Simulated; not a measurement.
# Stretching a chain: linear Tl chain

Runs of a linear Tl chain, by PBEsol; each point is a run of its own. Spin–orbit coupling is left out, which changes the bands of Tl strongly.

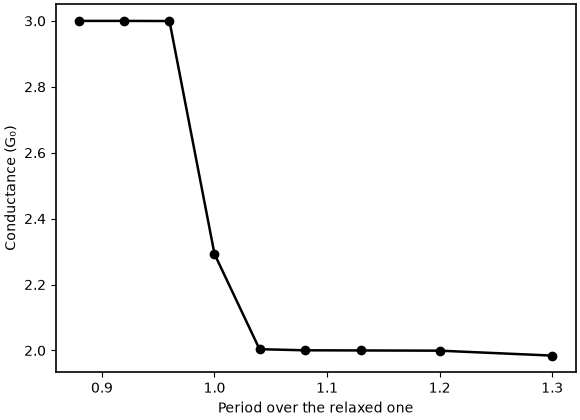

At the relaxed period the conductance is 2.29 G₀; squeezed to 0.88 of it the chain has 3.00 and drawn out to 1.30 it has 1.98. The sizes of the chain's magnetic moments add up to 0.0 μB a cell at 0.88 and 0.4 at 1.3. They change most between 0.96 and 1, from 0.0 to 0.5 μB, where the conductance goes from 3.00 to 2.29 G₀; runs started from other moments may change elsewhere. The atoms stay evenly spaced along the axis here, where a real chain might bend, pair up or break. The values count the open channels of a perfect chain, without contacts. Thermal smearing or an odd number of channels over both spins keeps some of them from being whole numbers.

Unless a measurement is named, the values are calculated.

Measured cost of this study's runs, whether or not they are used above (SCF and transmission, PBEsol, spin-polarised, Tl, 1 atom, cutoff 420 eV), all on 4 threads of Arm Neoverse V2, shared host:

| k-mesh | wall time |
| --- | --- |
| 1×1×31 | 21 s |
| 1×1×30 | 20 s |
| 1×1×29 | 18 s |
| 1×1×28 | 17 s |
| 1×1×27 | 20 s |
| 1×1×26 | 18 s |
| 1×1×24 | 23 s |
| 1×1×23 | 18 s |
| 1×1×21 | 15 s |
